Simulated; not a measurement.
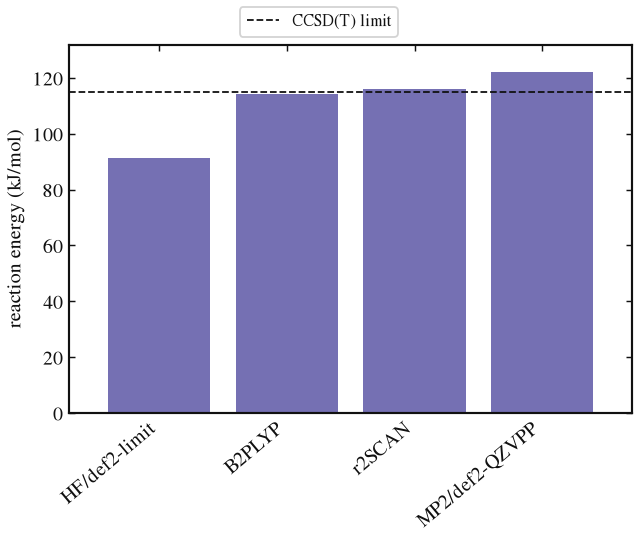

Electronic reaction energy of CH₇BGaN (C[B](N)[GaH2]) + H₂ ([H][H]) → CH₆BGa (C[BH][GaH2]) + NH₃ (N) (SMILES in brackets) at several levels (functionals in def2-TZVPP unless a basis is named), isolated molecules at PBE0-D4 triple-zeta geometries, minima by their frequencies, no zero-point or thermal terms. The line is frozen-core CCSD(T) at the basis limit (MP2 extrapolated from triple and quadruple zeta, plus CCSD(T) less MP2 in a smaller set). B2PLYP holds a correlation term that converges slowly with the basis, so part of the distance to the limit is basis error. No dispersion term is added to B2PLYP. The distance of MP2/def2-QZVPP to the limit includes basis error.

What range do the values span, the line included?

From 91.2 kJ/mol (HF/def2-limit) to 122.1 kJ/mol (MP2/def2-QZVPP).

Give the values.

```tsv
level	kJ/mol	less CCSD(T) limit
HF/def2-limit	91.2	−23.9
B2PLYP	114.4	−0.8
r2SCAN	116.0	0.9
MP2/def2-QZVPP	122.1	7.0
CCSD(T) limit	115.1	0.0
```

Note: no scalar relativity up to krypton; outer-core shells are correlated without core-valence functions, which makes the correlated values less sure.
